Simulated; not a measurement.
# Hf2CO2 (MXene monolayer): the G0W0 gap against the k mesh

Wanted: mesh convergence of the gap correction in Hf2CO2 (MXene monolayer).

Program: an electronic-structure code. Level of theory: G0W0 on PBE, plane waves, PAW; PAW set soft_1. Results are calculated unless marked as measured.

### Step 1. Set-up

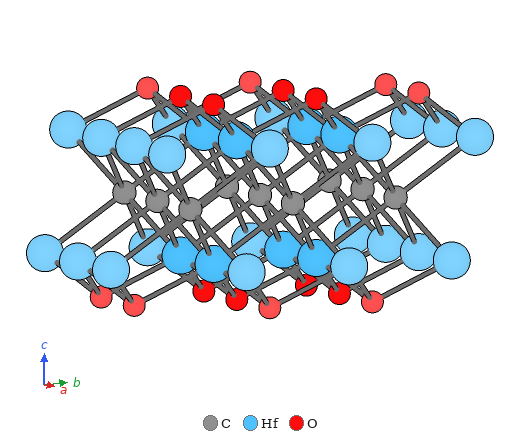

Start, viewed from the side, with the c axis up; carbon grey, hafnium blue, oxygen red. 2×2×1 cells are drawn. Some periodic images of atoms are drawn too.

The cell holds 5 atoms: 1 C, 2 Hf and 2 O. Its edges and angles: a = 3.275 Å, b = 3.275 Å, c = 32.500 Å, α = 90.0°, β = 90.0°, γ = 120.0°. It derives from C1Hf2O2. Vacuum lies along c.

The structure was relaxed with PBE. The runs that relaxed it are not among those shown. Spin-orbit coupling is left out unless a step names it. The Coulomb interaction is cut off across the vacuum.

### Step 2. The 3×3×1 mesh

G0W0 replaces the xc potential by the self-energy, built once from these orbitals. Only a window of levels is corrected, while the sums run over the empty bands that the input names. This step takes PAW set soft_1 files.

input.yaml reads:

```yaml
crystal:
  lattice:
    - [3.2745660404, 0.0, 0.0]
    - [-1.6372830202, 2.8358573773, 0.0]
    - [0.0, 0.0, 32.5]
  atoms:
    - { symbol: C, position: [0.0, 0.0, 0.5] }
    - { symbol: Hf, position: [0.3333333333, 0.6666666667, 0.5424288246] }
    - { symbol: Hf, position: [0.6666666667, 0.3333333333, 0.4575711754] }
    - { symbol: O, position: [0.6666666667, 0.3333333333, 0.5711778524] }
    - { symbol: O, position: [0.3333333333, 0.6666666667, 0.4288221476] }
  periodic: [true, true, false]
kpoints:
  mp_grid: { grid: [3, 3, 1] }
hamiltonian:
  xc: pbe
  pseudopotentials: { kind: paw, paw: { folder: soft_1 } }
scf:
  occupations: { method: fixed }
gw:
  n_empty_bands: 206
  ecut_chi: 45.0
  qp_bands: [v2, c2]
  qp_kpoints: band_edges
  screening: { model: contour_deformation }
```

Run with:

```console
> dft run input.yaml --threads 2 --pin off --max-ram 73728MiB --backend cuda --events-out ev --progress --plain --runs-dir out --devices 1 --max-vram 13GiB
```

Numbers of over 12 decimals in the logs are rounded to 6 here.

The program printed:

```text
GPUs: using 1 of 1 available (devices: 1).
Engine: dft, x86_64-unknown-linux-gnu
Pseudopotentials: kind: paw
Pseudopotential: C, paw, valence charge 4, recommended cutoff 420 eV (normal), soft_1/C.paw
Pseudopotential: Hf, paw, valence charge 26, recommended cutoff 420 eV (normal), soft_1/Hf.paw
Pseudopotential: O, paw, valence charge 6, recommended cutoff 420 eV (normal), soft_1/O.paw
Functional definition: PBE
  parameter kappa = 0.804
  parameter beta = 0.066725
  exchange = pbe_x(kappa = kappa, mu = beta*pi^2/3)
  correlation = pbe_c(beta = beta)
device memory: the entry about to start is reckoned to put 2.8 GiB on a device that reports 61.7 GiB free (of which the cap on the GPU budget leaves the run 13.0 GiB)
GPU FFT provider: cuFFT
GPU libraries: cuBLAS 13.8.2, cuFFT 12.4.0, cuSOLVER 12.3.4
Crystal: 5 atoms, lattice volume = 301.802 Å³
Basis set: ecut = 420 eV, 6049 PW (Γ)
Bands: 41, of which v1, the nominal top of the filled ones, is band 34 counted from 1 (33 counted from 0)
Symmetry: 12 space group operations
Space group: P-3m1 (ITA 164), of the structure as read, at distance tolerance 6.7e-5 Å
k-points: 3 of 9
Non-local potential: C, projectors of the file, l = 0: 2, l = 1: 2, l = 2: 1
Non-local potential: Hf, projectors of the file, l = 0: 3, l = 1: 2, l = 2: 2, l = 3: 3
Non-local potential: O, projectors of the file, l = 0: 2, l = 1: 2, l = 2: 1
PAW form: soft (Blöchl's): semilocal exchange-correlation on the pseudo side does not see the compensation charge
PAW one-centre angular grid: C, 110 points (default); XC on 64 Gauss nodes
PAW one-centre angular grid: Hf, 590 points (default); XC on 64 Gauss nodes
PAW one-centre angular grid: O, 110 points (default); XC on 64 Gauss nodes
Initial density: superposition of atomic densities (neutral atoms: chi_scale 0, normalization atom)
Initial wavefunctions: pseudopotential atomic-orbital guess
GPU buffer pool allocated for 129600 grid points (all kernels)
GPU transforms: local potential and band sums: pruned to the plane-wave sphere, on 24×24×225
Functional: x = pbe(κ = 0.804, μ = 0.219515), c = pbe(β = 0.066725)
SCF iter   1: F=—  HF=-32842.956298 eV  |F-HF|=—  |Δ(HF+E_count)|=         —  Δρ=7.98e-2  dr2=2.44e1  ethr=3.10e-3  ⟨swp⟩=6.3  Hψ=596  notcnv=0  defer=13
preconditioner: auto → Resta (q_TF=auto, 2.128 Å⁻¹)  ε∞=2.0  [insulator: Δε(μ)=3.519 eV  Ē_g=17.347 eV  n_scr=22 (ndim 8)  ℏωp=17.1 eV  f_vac=0.761  ε∞_Penn≈2.0  vacuum switching on, ρ_ref=2.2e-2 e/Å³]
SCF iter   2: F=—  HF=-32837.195885 eV  |F-HF|=—  |Δ(HF+E_count)|=    5.76e0  Δρ=4.21e-2  dr2=3.57e0  ethr=3.10e-3  ⟨swp⟩=5.0  Hψ=404  notcnv=0  defer=13
SCF iter   3: F=—  HF=-32836.461045 eV  |F-HF|=—  |Δ(HF+E_count)|=   7.35e-1  Δρ=1.26e-2  dr2=4.58e-1  ethr=3.10e-3  ⟨swp⟩=3.0  Hψ=251  notcnv=0  defer=11
SCF iter   4: F=—  HF=-32836.399199 eV  |F-HF|=—  |Δ(HF+E_count)|=   6.18e-2  Δρ=8.15e-3  dr2=1.49e-1  ethr=6.73e-4  ⟨swp⟩=4.0  Hψ=324  notcnv=0  defer=15
SCF iter   5: F=—  HF=-32836.387493 eV  |F-HF|=—  |Δ(HF+E_count)|=   1.17e-2  Δρ=1.53e-3  dr2=5.70e-3  ethr=2.19e-4  ⟨swp⟩=4.7  Hψ=245  notcnv=0  defer=15
SCF iter   6: F=—  HF=-32836.386149 eV  |F-HF|=—  |Δ(HF+E_count)|=   1.34e-3  Δρ=6.34e-4  dr2=7.66e-4  ethr=8.38e-6  ⟨swp⟩=4.7  Hψ=385  notcnv=0  defer=14
SCF iter   7: F=—  HF=-32836.386221 eV  |F-HF|=—  |Δ(HF+E_count)|=   7.25e-5  Δρ=2.09e-4  dr2=1.78e-4  ethr=1.13e-6  ⟨swp⟩=3.0  Hψ=241  notcnv=0  defer=14
SCF iter   8: F=—  HF=-32836.386211 eV  |F-HF|=—  |Δ(HF+E_count)|=   9.86e-6  Δρ=6.72e-5  dr2=1.53e-5  ethr=2.61e-7  ⟨swp⟩=3.3  Hψ=284  notcnv=0  defer=14
SCF iter   9: F=—  HF=-32836.386217 eV  |F-HF|=—  |Δ(HF+E_count)|=   5.71e-6  Δρ=1.58e-5  dr2=5.67e-7  ethr=2.25e-8  ⟨swp⟩=4.3  Hψ=302  notcnv=0  defer=14
SCF iter  10: F=-32836.386217 eV  HF=-32836.386217 eV  |F-HF|=3.44e-8  |Δ(HF+E_count)|=   2.07e-7  Δρ=3.98e-6  dr2=2.48e-8  ethr=1.47e-10  ⟨swp⟩=26.7  Hψ=1171  notcnv=0
SCF 1 converged in 10 iterations: F = -32836.386217 eV  dr2 = 2.48e-8
[...]
device memory: the entry about to start is reckoned to put 3.7 GiB on a device that reports 61.6 GiB free (of which the cap on the GPU budget leaves the run 13.0 GiB)
NSCF: frozen V_eff on 3 k-points
[...]
device memory: the entry about to start is reckoned to put 3.0 GiB on a device that reports 61.1 GiB free (of which the cap on the GPU budget leaves the run 13.0 GiB)
NSCF: frozen V_eff on 3 k-points
G₀W₀ screening: q 1/3
[... further progress lines ...]
device memory: the entry about to start is reckoned to put 1.2 GiB on a device that reports 59.8 GiB free (of which the cap on the GPU budget leaves the run 13.0 GiB)
NSCF: frozen V_eff on 1 k-points
SCF converged after 10 iterations
Free energy (F): -32836.386217 eV
Harris-Foulkes:  -32836.386217 eV  (|F-HF|=3.44e-8)
Internal energy: -32836.386217 eV  (E = F + TS)
E sigma→0 (E₀):  -32836.386217 eV
Fermi energy:    -5.201576 eV
--- Per-component energies (eV) ---
  E_band       = -1458.145685
  E_kinetic    = 1233.971285
  E_local      = -296357.227626  (includes V_loc(G=0)·N_el)
  E_nonlocal   = 253.025382
  E_hartree    = 147190.629156
  E_xc         = -722.980261
  E_vxc        = -749.970519  (∫ρ·V_xc dr)
  E_paw        = -15823.686391  (= ΣΔE_a)
  E_vpaw       = -219.201985  (= ΣTr[D̂ρ^β])
  E_aug_tail   = 0.001622  (compensation charges beyond the density's cutoff)
  E_ewald      = 131389.880616
  E_smearing   = -0.000000  (= −TS)
  E_closure    = 0.000000  (closes the sum)
  Σ components = -32836.386217   (vs F -32836.386217, Δ=0.00e0)
--- Band table (eV) ---
  k-point 0: bands = [... 30 lower, -9.5601, -6.6353, -5.2016, -5.2016, -3.0384, -3.0384, -2.6892, -1.3909, ... 3 higher]
  k-point 1: bands = [... 30 lower, -9.3214, -7.9349, -6.6792, -6.3843, -4.0531, -1.6909, -1.0879, -0.8352, ... 3 higher]
  k-point 2: bands = [... 30 lower, -9.1984, -7.6794, -7.6789, -7.6789, -2.7141, -1.7319, -1.7319, -0.8086, ... 3 higher]
--- G₀W₀: contour deformation, 7 samples at zero and on the imaginary axis and 1 off it, 9 q-points, 206 empty bands' worth ---
  eigenvalues of the whole cell's RPA ε∞ on this k-mesh (on a slab, of 1 + 4πα/V) = 1.1668, 4.9588, 4.9588; static W/v taken at q = 0 is 0.401596
  gw.qp_kpoints: band_edges: 3 of 3 stored k-points solved, in 1 pass; an edge of the gap read off the rows below is read off those points alone
  `?` marks the rows in doubt; gw_qp.tsv's column doubts and the gw_qp event give each row's grounds
    ik  band        ε_KS         Σx   Σc(E_QP)       V_xc       Z   E_QP_lin       E_QP  E_QP is
     0    33     -5.2016   -20.1976     2.7587   -17.6570  0.7236    -4.9849    -4.9835  root
     0    34     -5.2016   -20.1976     2.7587   -17.6570  0.7236    -4.9849    -4.9835  root
     0    35     -3.0384   -11.3141    -4.6568   -16.8217  0.7362    -2.1558    -2.1875  root
     0    36     -3.0384   -11.3141    -4.6568   -16.8217  0.7362    -2.1558    -2.1875  root
     1    33     -6.6792   -20.5273     3.1182   -17.4983  0.7168    -6.5903    -6.5900  root
     1    34     -6.3843   -19.2044     2.7432   -16.5589  0.7185    -6.2868    -6.2866  root
     1    35     -4.0531   -12.3303    -3.6281   -16.6180  0.7363    -3.3782    -3.3936  root
     1    36     -1.6909   -10.9776    -4.7686   -16.7819  0.6959    -0.8404    -0.6552  root ?
     2    33     -7.6789   -21.5716     3.7440   -17.8090  0.7056    -7.6976    -7.6975  root
     2    34     -7.6789   -21.5716     3.7440   -17.8090  0.7056    -7.6976    -7.6975  root
     2    35     -2.7141   -12.0191    -4.4469   -17.2942  0.7322    -1.8578    -1.8859  root
     2    36     -1.7319   -10.7908    -4.8528   -16.4881  0.7295    -0.8563    -0.8874  root
```

The job ended after 7.8 s (1 × NVIDIA H100 80GB HBM3 (shared by 6 runs) with 2 threads of AMD EPYC 7R13 (Zen 3), shared host; peak memory 1.2 GiB).

In the SCF lines HF is the Harris–Foulkes energy and dr2 the Hartree energy of the density residual, in eV; the loop may stop once dr2 is under the threshold and the program's other checks hold. Hψ counts applications of the Hamiltonian.

This step gave:

- bands summed: 240
- plane waves in the screening matrix: 197
- q-points in the mesh: 9
- G0W0 gap on the mesh: 1.590 eV
- k of the valence top: 0, 0, 0
- k of the conduction bottom: 0, 0.3333, 0
- starting gap on the mesh: 1.148 eV
- Z at the valence top: 0.7236
- Z at the conduction bottom: 0.7363
- least direct G0W0 gap on the computed points: 2.796 eV

The gap on the mesh goes from 1.15 eV to 1.59 eV, a correction of +0.44 eV. Between the two edge states, bare exchange in place of the xc potential would open the gap by 6.83 eV, and correlation takes back 6.39 eV.

### Step 3. The 6×6×1 mesh

A second mesh at equal bands and cutoff isolates the sampling error.

input.yaml, as its differences from that of step 2:

```diff
@@ -13,3 +13,3 @@
 kpoints:
-  mp_grid: { grid: [3, 3, 1] }
+  mp_grid: { grid: [6, 6, 1] }
 hamiltonian:
```

The program printed:

```text
GPUs: using 1 of 1 available (devices: 1).
[...]
GPU FFT provider: cuFFT
GPU libraries: cuBLAS 13.8.2, cuFFT 12.4.0, cuSOLVER 12.3.4
Crystal: 5 atoms, lattice volume = 301.802 Å³
Basis set: ecut = 420 eV, 6049 PW (Γ)
Bands: 41, of which v1, the nominal top of the filled ones, is band 34 counted from 1 (33 counted from 0)
[... 1 set-up line as in the run before ...]
[...]
k-points: 7 of 36
[...]
GPU buffer pool allocated for 129600 grid points (all kernels)
[...]
SCF iter   1: F=—  HF=-32843.032655 eV  |F-HF|=—  |Δ(HF+E_count)|=         —  Δρ=7.94e-2  dr2=2.40e1  ethr=3.10e-3  ⟨swp⟩=6.4  Hψ=1381  notcnv=0  defer=33
[...]
SCF iter  10: F=-32836.587471 eV  HF=-32836.587471 eV  |F-HF|=1.99e-9  |Δ(HF+E_count)|=   4.85e-9  Δρ=3.33e-6  dr2=2.42e-8  ethr=1.47e-10  ⟨swp⟩=23.1  Hψ=2327  notcnv=0
SCF 1 converged in 10 iterations: F = -32836.587471 eV  dr2 = 2.42e-8
[...]
0    33     -5.3226   -19.7724     2.1788   -17.6631  0.7453    -5.2532    -5.2530  root
     0    34     -5.3226   -19.7724     2.1788   -17.6631  0.7453    -5.2532    -5.2530  root
     0    35     -3.0910   -11.6040    -4.2286   -16.8285  0.7571    -2.0563    -2.0951  root
     0    36     -3.0910   -11.6040    -4.2286   -16.8285  0.7571    -2.0563    -2.0951  root
     1    33     -6.3409   -21.4387     3.0747   -18.2229  0.7347    -6.4824    -6.4818  root
     1    34     -6.0279   -18.8279     2.0341   -16.7990  0.7428    -6.0228    -6.0228  root
     1    35     -3.5275   -11.8367    -3.7960   -16.5429  0.7579    -2.5878    -2.6173  root
     1    36     -2.2008   -12.1054    -4.4165   -17.5700  0.7426    -1.1046    -1.1526  root
[...]
6    33     -7.7475   -21.8294     3.6927   -17.9362  0.7120    -7.9493    -7.9480  root
     6    34     -7.7475   -21.8294     3.6927   -17.9362  0.7120    -7.9493    -7.9480  root
     6    35     -2.7628   -11.9952    -4.2784   -17.3021  0.7492    -1.6888    -1.7343  root
     6    36     -1.7788   -10.8199    -4.6874   -16.5027  0.7403    -0.7399    -0.7833  root
[key lines of the parts left out:]
SCF converged after 10 iterations
Free energy (F): -32836.587471 eV
Fermi energy:    -5.322554 eV
```

Elapsed: 9.5 s, on 1 × NVIDIA H100 80GB HBM3 (shared by 6 runs) with 2 threads; peak memory 1.4 GiB.

Numbers from this step:

```yaml
bands_summed: 240
plane_waves_in_the_screening_matrix: 197
q_points_in_the_mesh: 36
g0w0_gap_on_the_mesh: 1.749 eV
k_of_the_valence_top: 0, 0, 0
k_of_the_conduction_bottom: 0, -0.5, 0
starting_gap_on_the_mesh: 0.9794 eV
z_at_the_valence_top: 0.7453
z_at_the_conduction_bottom: 0.7575
least_direct_g0w0_gap_on_the_computed_points: 3.031 eV
```

Against the run with 3×3×1 mesh, 206 empty bands, screening to 45 eV, PAW set soft_1 files, the gap moves by +0.16 eV, while the start moved by −0.17 eV. A band edge is found at another k point on this mesh.

### Step 4. The 9×9×1 mesh

input.yaml, as its differences from that of step 3:

```diff
@@ -13,3 +13,3 @@
 kpoints:
-  mp_grid: { grid: [6, 6, 1] }
+  mp_grid: { grid: [9, 9, 1] }
 hamiltonian:
```

The program printed:

```text
GPUs: using 1 of 1 available (devices: 1).
[...]
GPU FFT provider: cuFFT
GPU libraries: cuBLAS 13.8.2, cuFFT 12.4.0, cuSOLVER 12.3.4
Crystal: 5 atoms, lattice volume = 301.802 Å³
Basis set: ecut = 420 eV, 6049 PW (Γ)
Bands: 41, of which v1, the nominal top of the filled ones, is band 34 counted from 1 (33 counted from 0)
[... 1 set-up line as in the run before ...]
[...]
k-points: 12 of 81
[...]
1    36     -2.5909   -12.1097    -4.1662   -17.3367  0.7544    -1.4865    -1.5300  root
[...]
10    33     -7.6557   -20.4530     3.2257   -17.0419  0.7186    -7.8421    -7.8410  root
    10    34     -7.2917   -20.8371     3.2246   -17.3983  0.7294    -7.5070    -7.5059  root
    10    35     -3.0998   -12.0141    -3.9044   -16.9307  0.7558    -2.0486    -2.0877  root
    10    36     -1.8093   -11.3325    -4.5662   -16.9569  0.7416    -0.7081    -0.7511  root
[key lines of the parts left out:]
SCF converged after 11 iterations
Free energy (F): -32836.600543 eV
Fermi energy:    -5.337070 eV
```

Elapsed: 33 s, on 1 × NVIDIA H100 80GB HBM3 (shared by 6 runs) with 2 threads; peak memory 1.5 GiB; 47 s of CPU time.

Numbers from this step:

```
bands summed                                 : 240
plane waves in the screening matrix          : 197
G0W0 gap on the mesh                         : 1.846 eV
k of the valence top                         : 0, 0, 0
k of the conduction bottom                   : 0, 0.4444, 0
starting gap on the mesh                     : 1.016 eV
least direct G0W0 gap on the computed points : 3.140 eV
```

Against the run with 6×6×1 mesh, 206 empty bands, screening to 45 eV, PAW set soft_1 files, the gap moves by +0.10 eV, while the start moved by +0.04 eV. A band edge is found at another k point on this mesh.

### Step 5. The 12×12×1 mesh

input.yaml, as its differences from that of step 4:

```diff
@@ -13,3 +13,3 @@
 kpoints:
-  mp_grid: { grid: [9, 9, 1] }
+  mp_grid: { grid: [12, 12, 1] }
 hamiltonian:
```

The program printed:

```text
GPUs: using 1 of 1 available (devices: 1).
[...]
GPU FFT provider: cuFFT
GPU libraries: cuBLAS 13.8.2, cuFFT 12.4.0, cuSOLVER 12.3.4
Crystal: 5 atoms, lattice volume = 301.802 Å³
Basis set: ecut = 420 eV, 6049 PW (Γ)
Bands: 41, of which v1, the nominal top of the filled ones, is band 34 counted from 1 (33 counted from 0)
[... 1 set-up line as in the run before ...]
[...]
k-points: 19 of 144
[...]
1    36     -2.7815   -12.0222    -4.0960   -17.1758  0.7599    -1.6843    -1.7239  root
[...]
17    33     -7.7207   -21.0149     3.4144   -17.3908  0.7171    -7.9319    -7.9305  root
    17    34     -7.4204   -20.7773     3.2523   -17.3027  0.7280    -7.6443    -7.6427  root
    17    35     -2.9684   -11.9507    -4.0289   -17.0190  0.7569    -1.8880    -1.9291  root
    17    36     -1.8449   -11.2424    -4.5491   -16.8478  0.7440    -0.7436    -0.7886  root
[key lines of the parts left out:]
SCF converged after 10 iterations
Free energy (F): -32836.601428 eV
Fermi energy:    -5.338845 eV
```

It took 50 s on 1 × NVIDIA H100 80GB HBM3 (shared by 6 runs) with 2 threads; peak memory 1.8 GiB.

This step gave:

```yaml
bands_summed: 240
plane_waves_in_the_screening_matrix: 197
g0w0_gap_on_the_mesh: 1.829 eV
k_of_the_valence_top: 0, 0, 0
k_of_the_conduction_bottom: 0, -0.5, 0
starting_gap_on_the_mesh: 0.9890 eV
least_direct_g0w0_gap_on_the_computed_points: 3.113 eV
```

Against the run with 9×9×1 mesh, 206 empty bands, screening to 45 eV, PAW set soft_1 files, the gap moves by −0.017 eV, while the start moved by −0.03 eV. A band edge is found at another k point on this mesh.

### Step 6. The meshes together

Times are wall times on 1 × NVIDIA H100 80GB HBM3 (shared by 6 runs) with 2 threads of AMD EPYC 7R13 (Zen 3), shared host, good to a factor of about two.

| mesh | points | irreducible | start (eV) | G0W0 (eV) | shift (eV) | mean of 1 + 4πα/V (set by the cell height) | time |
| --- | --- | --- | --- | --- | --- | --- | --- |
| 3×3×1 | 9 | 3 | 1.148 | 1.590 | +0.441 | 3.69 | 7.8 s |
| 6×6×1 | 36 | 7 | 0.979 | 1.749 | +0.770 | 2.70 | 9.5 s |
| 9×9×1 | 81 | 12 | 1.016 | 1.846 | +0.830 | 2.48 | 33 s |
| 12×12×1 | 144 | 19 | 0.989 | 1.829 | +0.840 | 2.43 | 50 s |

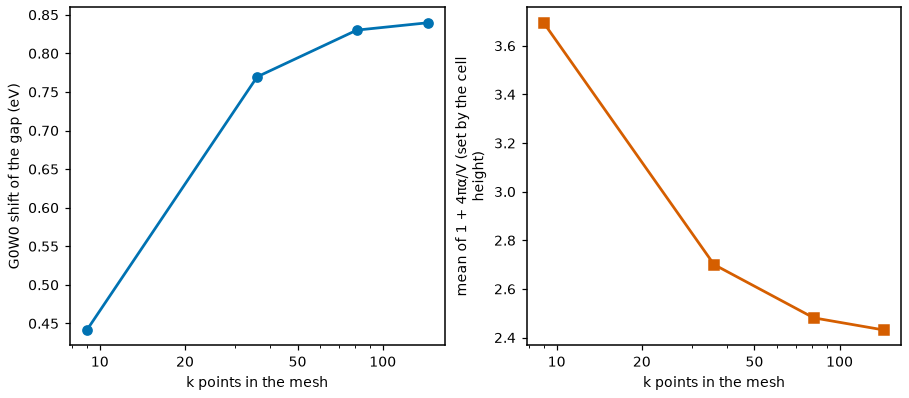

Shift and screening against the mesh.

### Step 7. Summary of results

- 3×3×1: 1.590 eV (shift +0.441)
- 6×6×1: 1.749 eV (shift +0.770)
- 9×9×1: 1.846 eV (shift +0.830)
- 12×12×1: 1.829 eV (shift +0.840)
- settings: PBE start, 206 empty bands, 45 eV

In words: The shift is +0.44 eV on 3×3×1 and +0.84 eV on 12×12×1. On 12×12×1 the edges lie at Γ and (0.000, 0.500, 0.000), on 9×9×1 at Γ and (0.000, 0.444, 0.000), so these two shifts belong to different pairs of states. The mean of 1 + 4πα/V (set by the cell height) ranges from 2.43 to 3.69 and ends at 2.43; the coarsest mesh overstates it. The starting gap changes too, by 0.17 eV, since the meshes hold different points and converge the density differently. From 9 to 144 points the time grows 6.4-fold. Bands and cutoff are modest here, so the values stand off the basis limit. The many-body steps are scalar-relativistic: spin-orbit coupling is not in them.

[Paths, hosts, dates, memory and timing lines, banners, echoed tables and standing remarks are left out of the program output.]

[Logs are printed without paths, hosts, clocks, repeated set-up lines and the standing remarks that a program may print on its own settings, such as how far it seeks lower states.]

[Runs of the session that timed out or met a known fault of the program may be left out.]

[Cells called generated may have been cut or substituted from an entry of the Crystallography Open Database or the Materials Project.]

[Hosts, paths, dates, database ids (printed as entryN), source tags and the programs' standing remarks are cut or masked in the printed files.]
